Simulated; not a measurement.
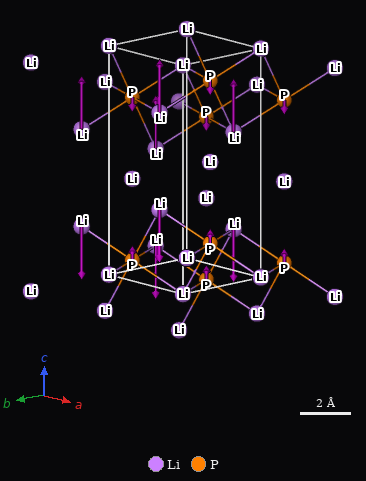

This is a relaxation of crystalline Li2P (a generated structure, set up in P-6m2) (coarse preliminary run). The starting structure is drawn; purple arrows show the displacements (the part carried along by the change of the cell is left out), magnified 5 times.

A ball-and-stick model of the cell of the calculation, repeated 2 × 2 × 1 with one cell outlined, seen from a free direction.

These are results of DFT PBE, scalar-relativistic, plane waves, PAW, not measurements. Set-up: plane-wave cutoff 420 eV; k-point mesh 6 × 6 × 2; occupations gaussian; smearing width 0.1 eV; no spin polarisation; cell and atoms relaxed; force threshold 0.04 eV/Å; at most 70 steps.

**Which element moves most?**

Lithium: up to 0.48 Å, against 0.14 Å for phosphorus.

**What did the optimiser do to the structure, and how much energy did it gain?**

After 11 accepted moves (14 points after the start) the energy has fallen by 2.440 eV per cell of the calculation. Largest force component: 0.51 eV/Å at the start, 0.0093 eV/Å at the end. Pressure: −1.23 GPa at the start and 0.04 GPa at the end. The line search rejected the trial step at point 12 of the run, counted from 0. The SCF was repeated twice at an unchanged geometry on a basis and grid sized afresh for the cell, which shifted the energy by 38.2 meV per cell of the calculation at most. The largest moves relative to the cell, 0.48 Å, are those of Li atoms. Largest moves by element: Li 0.48 Å, P 0.14 Å. The volume changes by +2.3 %, with a = b 3.525 → 4.289 Å (+21.7 %), c 10.079 → 6.965 Å (−30.9 %). Some distances before and after: Li–P 3.588 → 2.343 Å, P–P 2.904 → 2.278 Å, Li–P 2.500 → 2.726 Å, Li–P 2.500 → 2.507 Å. New near contacts form: Li–P (3.59 → 2.34 Å). Bond angles that change, for instance: P–Li–P 89.7° → 117.6°, Li–P–Li 89.7° → 117.6°, Li–P–Li 90.3° → 67.4°. The space group stays P-6m2 (No. 187). Cost: 26 s on 1 thread of Intel(R) Xeon(R) 6975P-C (Granite Rapids), with other jobs on the host, peak memory 0.37 GiB.
